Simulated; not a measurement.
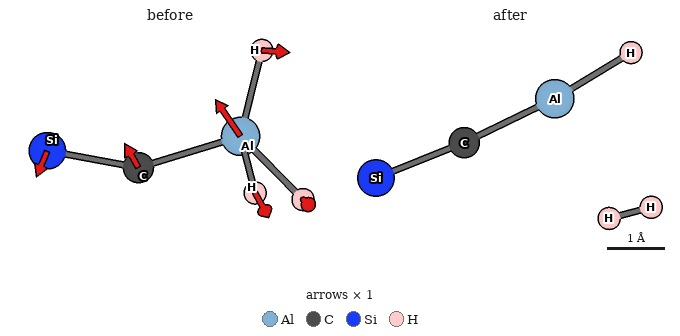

The structure of CH₃AlSi before (left) and after (right) a relaxation, at one scale. The red arrows give the displacements, at their true length.

A ball-and-stick model, seen face on.

Method: RKS PBE-D4/def2-SVP.

Input file:
```yaml
crystal:
  periodic: [false, false, false]
  atoms:
    - {symbol: Al, position_ang: [-0.907633, 0.450551, -0.997791]}
    - {symbol: C, position_ang: [0.224153, -0.348891, 0.305730]}
    - {symbol: Si, position_ang: [1.416041, -0.283059, 1.443403]}
    - {symbol: H, position_ang: [-1.947240, -0.490101, -1.738077]}
    - {symbol: H, position_ang: [-0.808303, 1.998485, -1.322511]}
    - {symbol: H, position_ang: [-0.480156, -0.610508, -1.998699]}
basis:
  gaussian: {orbitals: def2-SVP}
hamiltonian: {xc: pbe, dispersion: d4}
relax: {f_tol: 0.03, max_steps: 250}
```

Run as
```bash
dft run in.yaml --threads 2 --pin off --events-out ev --progress --plain --max-ram 4352MiB
```

**Describe what moved and what it gained.**

The largest move after the best rigid fit is that of Al1, 0.81 Å. By element the largest moves are Al 0.81 Å, H 0.78 Å, Si 0.53 Å, C 0.52 Å. Some distances before and after: Al1–H4 1.585 → 2.644 Å, Al1–H6 1.520 → 2.400 Å, H4–H6 1.495 → 0.776 Å, Al1–C2 1.902 → 1.792 Å. New bonds form: H4–H6 (1.49 → 0.78 Å). Bonds break: Al1–H4 (1.59 → 2.64 Å), Al1–H6 (1.52 → 2.40 Å). Bond angles that change, for instance: C2–Al1–H5 120.9° → 174.6°, Al1–C2–Si3 152.4° → 175.8°. After 15 accepted moves (17 points after the start) the energy has fallen by 55.5 kcal/mol. The largest force component goes from 2.9 to 0.014 eV/Å. The line search rejected the trial steps at points 10, 12 of the run, counted from 0. Cost: 12 s on 2 threads of Intel Xeon Platinum 8488C, with other jobs on the host.
